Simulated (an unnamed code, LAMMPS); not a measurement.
# Which site? a vacancy of O in glassy 77SiO2-12Na2O-12MgO (mol %) (75 atoms), part 2 of 3

At which site of glassy 77SiO2-12Na2O-12MgO (mol %) (75 atoms) does a vacancy of O cost least, and what about the site decides it?

unnamed code; Kohn-Sham DFT, PBE, PAW (set soft_2), plane waves.

The cell: 20 Si, 6 Na, 3 Mg and 46 O. The quench rate of 200 K/ps is many orders above laboratory rates. The starting topology of bonds comes from the classical model. The Brillouin zone is sampled at Γ only, in a cell whose shortest periodic width is 10 Å.

So far. Step 2 (Single point at the start): The r.m.s. force at the start is 0.89 eV/Å. Step 3 (Relaxation): The relaxation converged after 11 steps, 3.56 eV below its start, with a largest force component of 0.049 eV/Å.

### 4. Single point at the relaxed geometry

The electronic structure is read at the final geometry, in a run of its own.

The input, input.yaml:

```yaml
crystal:
  lattice:
    - [10.02923, 0.0, 0.0]
    - [0.0, 10.02923, 0.0]
    - [0.0, 0.0, 10.02923]
  atoms:
    - { symbol: Si, position: [0.3063, 0.62066, 0.68583] }
    - { symbol: Si, position: [0.00986, 0.51686, 0.41508] }
    - { symbol: Si, position: [0.73019, 0.91485, 0.08737] }
    - { symbol: Si, position: [0.49388, 0.12261, 0.1228] }
    - { symbol: Si, position: [0.96156, 0.20913, 0.05169] }
    - { symbol: Si, position: [0.78877, 0.50661, 0.87428] }
    [... 63 atom lines left out ...]
    - { symbol: O, position: [0.3795, 0.02871, 0.18719] }
    - { symbol: O, position: [0.10832, 0.96206, 0.72059] }
    - { symbol: O, position: [0.88654, 0.40379, 0.79122] }
    - { symbol: O, position: [0.01507, 0.66828, 0.46074] }
    - { symbol: O, position: [0.77044, 0.24653, 0.60274] }
    - { symbol: O, position: [0.02516, 0.21642, 0.67652] }
kpoints:
  mp_grid: { grid: [1, 1, 1] }
hamiltonian:
  xc: pbe
scf:
  occupations: { method: fermi_dirac, width: 0.025 }
output:
  forces: true
  stress: true
  populations: true
  dos:
    method: { smearing: { sigma: 0.1 } }
    de: 0.1
    projected: { site_lists: { Mg: [Mg], Na: [Na], O: [O], Si: [Si] } }
  eigenvalues: true
  write_density: true
  write_potential: true
  volumetric_format: npy
  elf: true
```

Started as:

```sh
> dft run input.yaml --threads 4 --pin off --max-ram 8192MiB --backend cpu --events-out ev --progress --plain --runs-dir out
```

Numbers of over 12 decimals in the logs are rounded to 6 here.

The log of the run:

```text
[...]
Crystal: 75 atoms, lattice volume = 1008.795 Å³
Basis set: ecut = 420 eV, 19597 PW (Γ), exchange–correlation on 144×144×144 points (8 copies of the dense FFT grid, shifted against one another)
Bands: 295, of which v1, the nominal top of the filled ones, is band 220 counted from 1 (219 counted from 0)
Symmetry: 1 space group operations
[...]
k-points: 1
[...]
SCF iter   1: F=—  HF=-53589.135055 eV  |F-HF|=—  |Δ(HF+E_count)|=         —  Δρ=1.77e-3  dr2=3.28e-2  ethr=1.77e-3  ⟨swp⟩=6.0  Hψ=1271  notcnv=0  defer=27
[...]
SCF iter   9: F=-53589.152251 eV  HF=-53589.152251 eV  |F-HF|=8.85e-9  |Δ(HF+E_count)|=   5.46e-8  Δρ=1.86e-6  dr2=3.01e-8  ethr=2.27e-11  ⟨swp⟩=20.0  Hψ=2430  notcnv=0
SCF 1 converged in 9 iterations: F = -53589.152251 eV  dr2 = 3.01e-8
[...]
SCF converged after 9 iterations
Free energy (F): -53589.152251 eV
[...]
Internal energy: -53589.152251 eV  (E = F + TS)
E sigma→0 (E₀):  -53589.152251 eV
Fermi energy:    5.396317 eV
[...]
--- Forces (eV/Å), atoms counted from 1 ---
  atom   1  Si     0.01545725    -0.01027469    -0.05014141
  atom   2  Si     0.03782493    -0.00379716     0.01060879
  atom   3  Si    -0.01600082    -0.01928502     0.01615652
  atom   4  Si    -0.00427572    -0.00492254    -0.00024076
  atom   5  Si    -0.00927970    -0.02345434    -0.00232714
  atom   6  Si     0.01361187    -0.01331724     0.00059677
  atom   7  Si     0.01944004    -0.00900741    -0.01427599
  atom   8  Si     0.01070879     0.01810972     0.01384788
  atom   9  Si    -0.01376037    -0.00970037    -0.00145988
  atom  10  Si    -0.02631861     0.00142712     0.02189153
  atom  11  Si     0.01976799     0.02295398    -0.02839346
  atom  12  Si    -0.01227102     0.02421535     0.04993473
  atom  13  Si    -0.01049609    -0.02066660    -0.00260374
  atom  14  Si     0.00379245     0.01464665    -0.00205270
[...]
atom  74  O     -0.00270956    -0.00099864     0.00148795
  atom  75  O     -0.00819363    -0.00288190    -0.00125137
  max |Σ_I F_I| component: 1.02e-4 eV/Å
--- Stress (GPa, compression-positive) ---
        2.199789       1.724395      -1.198699
        1.724398      -0.653007      -1.502037
       -1.198699      -1.502039      -1.152795
  P = ⅓ Tr σ = 0.1313 GPa (1.313 kbar)
--- Band table (eV) ---
[...]
--- Löwdin populations: 75 sites ---
  site symbol       q [e]
     0     Si      2.3466
     1     Si      2.3045
     2     Si      2.2757
[...]
74      O      6.7883
  spilling = 0.011230 (of n_electrons = 440.000000)
```

It took 12 s on 4 threads of Arm Neoverse V1, shared host; peak memory 1.2 GiB; 47 s of CPU time.

Read from the output:

- free energy: -53589.1523 eV
- free energy per atom: -714.5220 eV/atom
- SCF cycles: 9
- pressure: 0.1313 GPa
- r.m.s. force component: 0.0127 eV/Å
- longest force: 0.05684 eV/Å
- Fermi energy: 5.396 eV
- gap (highest filled to lowest empty level): 3.475 eV
- spilling of the projection: 0.01123

Löwdin charges by element and coordination (they lack the spilled electrons, 0.066 e an atom on average):

```csv
element,coordination,atoms,mean charge (e),spread,least,most
Mg,all,3,1.64,0.0113,1.63,1.65
Mg,4,2,1.65,0.0052,1.64,1.65
Mg,5,1,1.63,0,1.63,1.63
Na,all,6,0.817,0.0089,0.810,0.835
Na,2,1,0.835,0,0.835,0.835
Na,3,1,0.820,0,0.820,0.820
Na,4,4,0.811,0.0018,0.810,0.814
O,all,46,-0.850,0.0866,-1.04,-0.773
O,2,25,-0.805,0.0462,-0.977,-0.773
O,3,20,-0.906,0.0941,-1.04,-0.792
O,4,1,-0.846,0,-0.846,-0.846
Si,all,20,1.71,0.0436,1.64,1.79
```

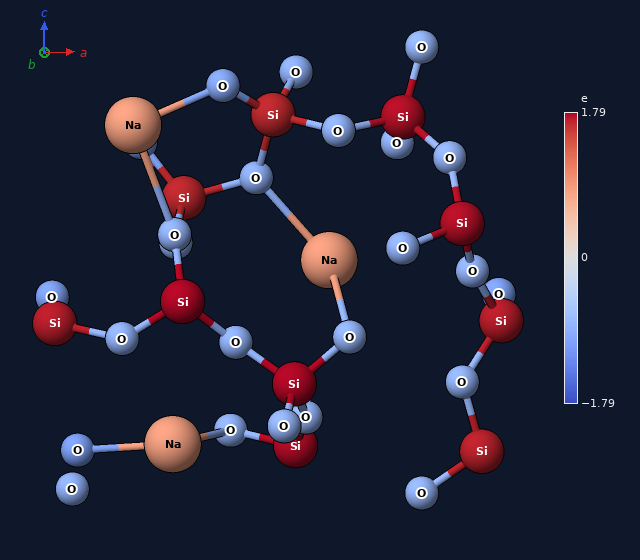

Atoms coloured by Löwdin charge. Drawn is a slice 5 Å thick, seen along the normal of the ac plane. Bonds to atoms that aren't drawn are left out.

States in the cell by windows of 1 eV, zero at the Fermi level; the larger projections on atomic orbitals stand beside the total:

```csv
from (eV),to (eV),total,O p,Si p
-18,-17,2.0,0.1,0.3
-17,-13,0.0,0.0,0.0
-13,-12,2.1,1.4,0.1
-12,-11,8.6,5.7,0.5
-11,-10,10.0,6.8,0.8
-10,-9,16.7,12.1,2.3
-9,-8,18.5,14.2,3.6
-8,-7,16.9,13.1,2.7
-7,-6,36.4,29.8,3.4
-6,-5,46.2,41.0,2.4
-5,-4,55.7,52.1,1.4
-4,-3,35.9,34.2,0.7
-3,-2,24.9,23.7,0.6
-2,-1,4.0,3.7,0.1
-1,1,0.0,0.0,0.0
1,2,2.0,0.0,0.0
2,3,0.0,0.0,0.0
3,4,10.2,1.1,1.6
4,5,13.4,1.4,4.2
```

Between -26 and -18 eV lie 126 more states.

The stored curve holds about 404 of the 440 electrons; the rest, give or take the few that broadening carries across the Fermi level, lie in deeper levels below its range.

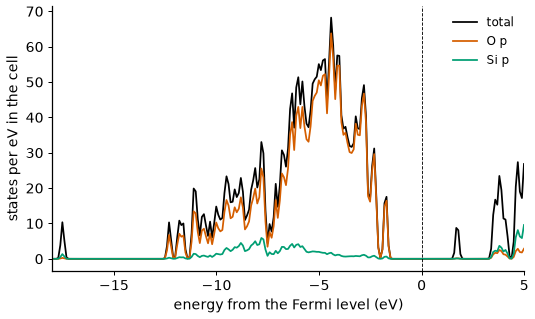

Total and projected density of states, with the broadening of the input.

The levels nearest the highest filled one (over half full), pooled over k-points and spins:

```csv
level less the highest filled one (eV),occupation
-0.665,2
-0.609,2
-0.555,2
-0.498,2
-0.0285,2
0,2
3.47,0
5.25,0
5.36,0
5.53,0
5.54,0
5.67,0
```

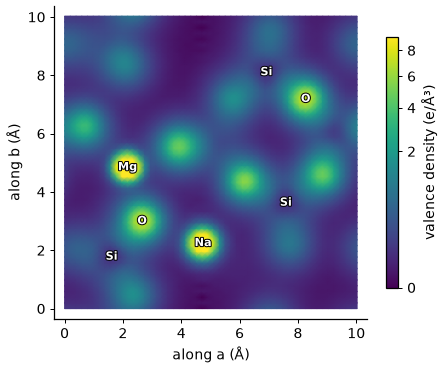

Valence density in the ab plane at fractional z = 0.122, with atoms of Si and Na and Mg and O within 0.2 Å of it. It is the smooth field of the valence electrons, not physical close to the nuclei. The map starts off the cell's origin, so that atoms lie inside it. The colour scale is stretched toward low values.

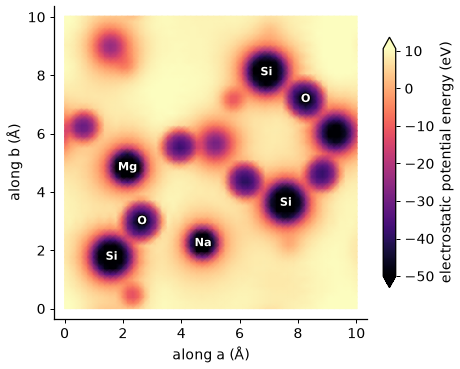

Electrostatic potential energy in the ab plane at fractional z = 0.122, with atoms of Si and Na and Mg and O within 0.2 Å of it. With pseudopotentials it is smooth inside the atoms' cores, unlike the true potential. The map starts off the cell's origin, so that atoms lie inside it.

Between filled and empty levels lie 3.47 eV (at Γ alone); a semilocal functional tends to put such gaps too low. In a disordered cell it changes from sample to sample, and tail or defect levels can set it. Mean Löwdin charges: Mg +1.64, Na +0.82, O -0.85, Si +1.71 e (they miss 1.1 % of the electrons, so they add up to more than the cell's charge).

### 5. Vacancy of O, site O46

The site has 2 bonded neighbours (Si2) at 1.64 Å on average, by cutoffs that count no bonds between two metal atoms or like ions. The change is made in the relaxed cell and the atoms are relaxed again, with spin allowed.

The input, input.yaml:

```yaml
crystal:
  lattice:
    - [10.02923, 0.0, 0.0]
    - [0.0, 10.02923, 0.0]
    - [0.0, 0.0, 10.02923]
  atoms:
    [... atom lines 1 to 42 left out ...]
    - { symbol: O, position: [0.38213, 0.4515, 0.95175] }
    - { symbol: O, position: [0.93922, 0.42818, 0.53448] }
    - { symbol: O, position: [0.42029, 0.7506, 0.15256] }
    - { symbol: O, position: [0.79672, 0.13532, 0.35347] }
    - { symbol: O, position: [0.27544, 0.4742, 0.61622] }
    - { symbol: O, position: [0.21164, 0.65297, 0.80779] }
    - { symbol: O, position: [0.32561, 0.24369, 0.50645] }
    [... atom lines 50 to 74 left out ...]
magnetization:
  spin_polarized: true
kpoints:
  mp_grid: { grid: [1, 1, 1] }
hamiltonian:
  xc: pbe
scf:
  occupations: { method: fermi_dirac, width: 0.025 }
  lower_state_search: "off"
output:
  forces: true
  eigenvalues: true
relax:
  f_tol: 0.05
  max_steps: 90
```

The log of the run:

```text
[...]
Crystal: 74 atoms, lattice volume = 1008.795 Å³
Basis set: ecut = 420 eV, 19597 PW (Γ), exchange–correlation on 144×144×144 points (8 copies of the dense FFT grid, shifted against one another)
Bands: 292, of which v1, the nominal top of the filled ones, is band 217 counted from 1 (216 counted from 0)
Symmetry: 1 space group operations
[...]
k-points: 1
[...]
Starting moments: Σ|m| = 1.2 μB on 2 of 74 sites
[...]
SCF iter   1: F=—  HF=-53060.521537 eV  |F-HF|=—  |Δ(HF+E_count)|=         —  Δρ=5.31e-2 (↑5.30e-2 ↓5.31e-2)  dr2=1.27e2  dr2_m=6.51e-2  M=0.000 μB ∫|m|=0.222 μB  β_m=0.30  ethr=3.10e-3  ⟨swp⟩=6.5  Hψ=2504  notcnv=0  defer=52
[...]
spin=Collinear: Resta preconditioning applied to the charge; magnetization (m = ρ↑ − ρ↓) channel mixes plain (no charge-response kernel on spin).
SCF iter   2: F=—  HF=-53031.290914 eV  |F-HF|=—  |Δ(HF+E_count)|=    2.92e1  Δρ=2.78e-2 (↑2.77e-2 ↓2.78e-2)  dr2=4.02e1  dr2_m=3.33e-2  M=0.000 μB ∫|m|=0.178 μB  β_m=0.30  ethr=3.10e-3  ⟨swp⟩=3.0  Hψ=1086  notcnv=0  defer=140
SCF iter   3: F=—  HF=-53020.442556 eV  |F-HF|=—  |Δ(HF+E_count)|=    1.08e1  Δρ=1.50e-2 (↑1.48e-2 ↓1.50e-2)  dr2=7.90e0  dr2_m=1.66e-2  M=0.000 μB ∫|m|=0.234 μB  β_m=0.30  ethr=3.10e-3  ⟨swp⟩=3.0  Hψ=1326  notcnv=0  defer=140
[...]
SCF iter   7: F=—  HF=-53018.324344 eV  |F-HF|=—  |Δ(HF+E_count)|=   1.55e-2  Δρ=5.97e-4 (↑5.97e-4 ↓5.94e-4)  dr2=5.14e-3  dr2_m=1.33e-3  M=0.000 μB ∫|m|=0.053 μB  β_m=0.30  ethr=8.25e-6  ⟨swp⟩=2.0  Hψ=804  notcnv=0  defer=134
[...]
spin-set hold released at iteration 7 (site moments contracting): the magnetisation degrees of freedom join the quasi-Newton model from the next iteration; the mixer history was flushed
SCF iter   8: F=—  HF=-53018.326646 eV  |F-HF|=—  |Δ(HF+E_count)|=   2.30e-3  Δρ=4.33e-4 (↑4.33e-4 ↓4.29e-4)  dr2=2.93e-3  dr2_m=7.44e-4  M=0.000 μB ∫|m|=0.042 μB  β_m=0.61  ethr=1.18e-6  ⟨swp⟩=2.0  Hψ=516  notcnv=0  defer=134
[...]
SCF iter  12: F=-53018.331509 eV  HF=-53018.331509 eV  |F-HF|=1.89e-7  |Δ(HF+E_count)|=   4.34e-6  Δρ=6.07e-6 (↑5.43e-6 ↓6.07e-6)  dr2=1.20e-6  dr2_m=2.67e-8  M=0.000 μB ∫|m|=0.000 μB  ethr=2.16e-9  ⟨swp⟩=3.0  Hψ=1771  notcnv=0
WARN: the starting moments were not kept: the SCF closed with an absolute magnetisation of 1.8e-4 μB, where they sum to 1.2 μB in size (2 sites). That is at most 0.1 of that sum. Measured as dr2_m measures the in/out step, that magnetisation stands 1.7e-9 eV from none, [...]
SCF 1 converged in 12 iterations: F = -53018.331509 eV  dr2 = 1.20e-6
[...]
relax step   1: F+E_penalty+E_count = -53018.33150898 eV  Δ(F+E_penalty+E_count) = +0.000e0 eV  max|allowed force component| = 2.647e0 eV/Å  Δτ_max = 0.0000 Å  (12 SCF iters, dr2 threshold 6.25e-5 eV, accepted)
[... from here on, the SCF cycles and remarks between the steps are left out ...]
relax step   2: F+E_penalty+E_count = -53019.01846673 eV  Δ(F+E_penalty+E_count) = -6.870e-1 eV  max|allowed force component| = 1.120e0 eV/Å  Δτ_max = 0.1955 Å  (6 SCF iters, dr2 threshold 1.00e-4 eV, accepted)
relax step   3: F+E_penalty+E_count = -53019.03377026 eV  Δ(F+E_penalty+E_count) = -1.530e-2 eV  max|allowed force component| = 2.171e0 eV/Å  Δτ_max = 0.1944 Å  (7 SCF iters, dr2 threshold 7.84e-5 eV, accepted)
relax step   4: F+E_penalty+E_count = -53019.22751926 eV  Δ(F+E_penalty+E_count) = -1.937e-1 eV  max|allowed force component| = 8.328e-1 eV/Å  Δτ_max = 0.2000 Å  (6 SCF iters, dr2 threshold 1.00e-4 eV, accepted)
relax step   5: F+E_penalty+E_count = -53019.30572512 eV  Δ(F+E_penalty+E_count) = -7.821e-2 eV  max|allowed force component| = 2.196e-1 eV/Å  Δτ_max = 0.0920 Å  (6 SCF iters, dr2 threshold 1.00e-4 eV, accepted)
relax step   6: F+E_penalty+E_count = -53019.35252755 eV  Δ(F+E_penalty+E_count) = -4.680e-2 eV  max|allowed force component| = 2.877e-1 eV/Å  Δτ_max = 0.2000 Å  (8 SCF iters, dr2 threshold 3.35e-6 eV, accepted)
relax step   7: F+E_penalty+E_count = -53019.38118043 eV  Δ(F+E_penalty+E_count) = -2.865e-2 eV  max|allowed force component| = 1.630e-1 eV/Å  Δτ_max = 0.0618 Å  (6 SCF iters, dr2 threshold 5.75e-6 eV, accepted)
relax step   8: F+E_penalty+E_count = -53019.43034152 eV  Δ(F+E_penalty+E_count) = -4.916e-2 eV  max|allowed force component| = 1.313e-1 eV/Å  Δτ_max = 0.2000 Å  (7 SCF iters, dr2 threshold 8.53e-6 eV, accepted)
relax step   9: F+E_penalty+E_count = -53019.47025091 eV  Δ(F+E_penalty+E_count) = -3.991e-2 eV  max|allowed force component| = 1.677e-1 eV/Å  Δτ_max = 0.1957 Å  (8 SCF iters, dr2 threshold 5.53e-6 eV, accepted)
relax step  10: F+E_penalty+E_count = -53019.50243978 eV  Δ(F+E_penalty+E_count) = -3.219e-2 eV  max|allowed force component| = 2.274e-1 eV/Å  Δτ_max = 0.1948 Å  (7 SCF iters, dr2 threshold 1.83e-5 eV, accepted)
relax step  11: F+E_penalty+E_count = -53019.53094770 eV  Δ(F+E_penalty+E_count) = -2.851e-2 eV  max|allowed force component| = 1.164e-1 eV/Å  Δτ_max = 0.1970 Å  (6 SCF iters, dr2 threshold 5.17e-5 eV, accepted)
relax step  12: F+E_penalty+E_count = -53019.56209191 eV  Δ(F+E_penalty+E_count) = -3.114e-2 eV  max|allowed force component| = 9.678e-2 eV/Å  Δτ_max = 0.1970 Å  (7 SCF iters, dr2 threshold 3.55e-6 eV, accepted)
relax step  13: F+E_penalty+E_count = -53019.58946910 eV  Δ(F+E_penalty+E_count) = -2.738e-2 eV  max|allowed force component| = 7.347e-2 eV/Å  Δτ_max = 0.1955 Å  (9 SCF iters, accepted)
relax step  14: F+E_penalty+E_count = -53019.60680093 eV  Δ(F+E_penalty+E_count) = -1.733e-2 eV  max|allowed force component| = 1.265e-1 eV/Å  Δτ_max = 0.1962 Å  (8 SCF iters, dr2 threshold 3.11e-6 eV, accepted)
relax step  15: F+E_penalty+E_count = -53019.61336823 eV  Δ(F+E_penalty+E_count) = -6.567e-3 eV  max|allowed force component| = 7.026e-2 eV/Å  Δτ_max = 0.0830 Å  (7 SCF iters, dr2 threshold 9.22e-6 eV, accepted)
relax step  16: F+E_penalty+E_count = -53019.59800417 eV  Δ(F+E_penalty+E_count) = +1.536e-2 eV  max|allowed force component| = 1.841e-1 eV/Å  Δτ_max = 0.1247 Å  (10 SCF iters, rejected (line search))
relax step  17: F+E_penalty+E_count = -53019.62171945 eV  Δ(F+E_penalty+E_count) = -8.351e-3 eV  max|allowed force component| = 4.948e-2 eV/Å  Δτ_max = 0.0469 Å  (9 SCF iters, accepted)
SCF converged after 9 iterations
Magnetization: 0.0000 μB (217.0000 up, 217.0000 down)
Absolute magnetization: 0.0000 μB (∫|ρ↑−ρ↓|, with the PAW one-centre terms)
[...]
Per-site moments (μB) at R_I (Å): [(1.2684781556143283e-8, 0.657618), (-6.23738003617795e-10, 0.658973), (-2.857060482338347e-10, 0.660031), (-2.7936360816193212e-9, 0.663907), (-6.710825828200292e-12, [...]
Free energy (F): -53019.621719 eV
[...]
Internal energy: -53019.621719 eV  (E = F + TS)
E sigma→0 (E₀):  -53019.621719 eV
Fermi energy:    5.422426 eV
[...]
Σ components = -53019.621719   (vs F -53019.621719, Δ=0.00e0)
--- Forces (eV/Å), atoms counted from 1 ---
  atom   1  Si    -0.02315917     0.00437467     0.02240023
  atom   2  Si     0.02045996     0.02966581    -0.02065931
  atom   3  Si     0.00279289     0.00353146     0.00841619
  atom   4  Si     0.00321736    -0.00706010     0.00803036
[...]
atom  74  O      0.00199110     0.02536883     0.00555817
  max |Σ_I F_I| component: 3.26e-5 eV/Å
--- Band table (eV) ---
[...]
--- Relaxed structure (17 steps of the walk, 16 accepted, 0 SCFs on fresh bases) ---
  F+E_penalty+E_count = -53019.62171945 eV   max|allowed force component| = 4.948e-2 eV/Å
  atoms:
    - { symbol: Si, position: [0.316955, 0.619688, 0.656695] }
    - { symbol: Si, position: [0.00216241, 0.515069, 0.416494] }
    - { symbol: Si, position: [0.731283, 0.905688, 0.089300] }
    - { symbol: Si, position: [0.493055, 0.113911, 0.123099] }
[...]
- { symbol: O, position: [0.025006, 0.228606, 0.669249] }
```

Elapsed: 5.1 min, on 4 threads; peak memory 1.9 GiB; 20 min of CPU time.

The program notes that starting moments were not kept.

The relaxation converged after 17 steps, 1.29 eV below its start, with a largest force component of 0.049 eV/Å.

The surroundings of the place of the removed atom, after relaxation: 13 atoms, nearest first, with positions taken from that point. Atoms keep their numbers of the cell before the removal, where the removed atom was number 46.

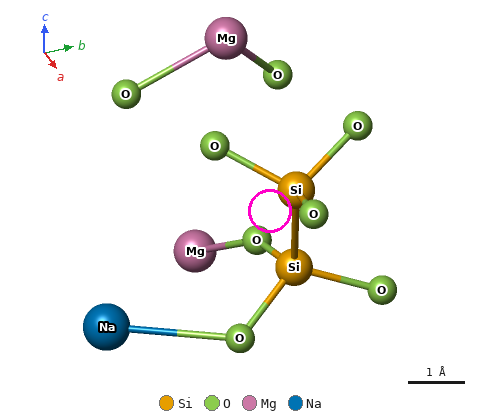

The atoms of the table, within 3.6 Å (arrows a, b, c point along x, y, z); some may hide others. A ring marks the centre wherever it is empty.

```csv
atom,x,y,z,distance (Å),bonds
Si17,0.51,0.29,-0.95,1.12,4
O59,-1.04,0.17,-1.26,1.64,2
Si7,1.36,-0.04,1.23,1.83,4
O55,0.39,-1.25,1.83,2.25,2
O45,1.24,-1.00,-1.77,2.38,3
O56,0.75,1.35,1.97,2.50,2
O70,0.98,1.82,-1.45,2.53,2
O40,2.89,-0.29,1.66,3.35,4
Mg29,-2.64,0.10,2.08,3.36,4
Mg28,-2.54,-0.43,-2.24,3.41,4
O73,-2.84,-1.72,1.13,3.51,3
O41,-3.23,1.34,0.73,3.58,3
Na24,-0.15,-3.03,-1.94,3.61,4
```

The column of bonds counts only the pairs O-Si within 2.08 Å, O-Na within 2.98 Å, O-Mg within 2.52 Å, Si-Si within 2.51 Å; other neighbours, such as metal atoms beside each other in a compound, aren't counted, and periodic images can show an atom twice.

The largest move is 1.38 Å, by Na21.

### 6. Vacancy of O, site O65

The site has 4 bonded neighbours (Na2Si2) at 2.08 Å on average. 

Input and log are left out; they have the form of those shown for this kind of step.

It took 5.9 min on 4 threads of Arm Neoverse V1, shared host; peak memory 1.9 GiB; 23 min of CPU time.

The relaxation converged after 19 steps, 1.06 eV below its start, with a largest force component of 0.025 eV/Å.

The surroundings of the place of the removed atom, after relaxation: 12 atoms, nearest first, with positions taken from that point. Atoms keep their numbers of the cell before the removal, where the removed atom was number 65.

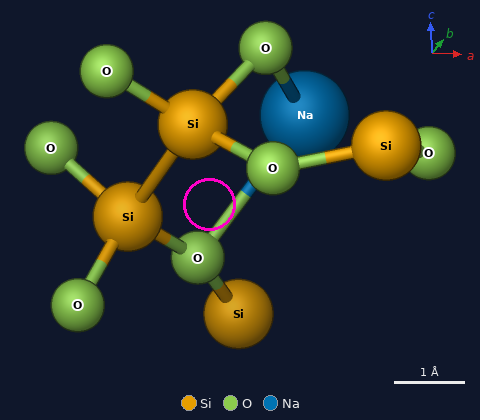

The atoms of the table, within 3.5 Å (arrows a, b, c point along x, y, z); some may hide others. A ring marks the centre wherever it is empty.

```csv
atom,x,y,z,distance (Å)
Si1,-1.27,0.06,-0.31,1.31
Si11,0.05,-0.76,1.50,1.68
O55,-0.63,1.21,-1.30,1.88
O48,-1.62,-1.29,-1.21,2.40
O32,0.73,0.60,2.24,2.43
Na23,0.71,2.27,0.61,2.46
O66,1.52,-1.57,1.23,2.51
O49,-2.58,0.61,0.44,2.69
O43,-0.99,-1.45,2.48,3.03
O30,3.17,0.53,0.85,3.33
Si7,-0.42,2.30,-2.53,3.45
Si6,3.04,-0.95,1.48,3.52
```

The largest move is 2.07 Å, by Na21.

[end of part 2 of 3]

[Logs are printed without paths, hosts, clocks, repeated set-up lines and the standing remarks that a program may print on its own settings, such as how far it seeks lower states.]

[Hosts, paths, dates, database ids (printed as entryN), source tags and the programs' standing remarks are cut or masked in the printed files.]
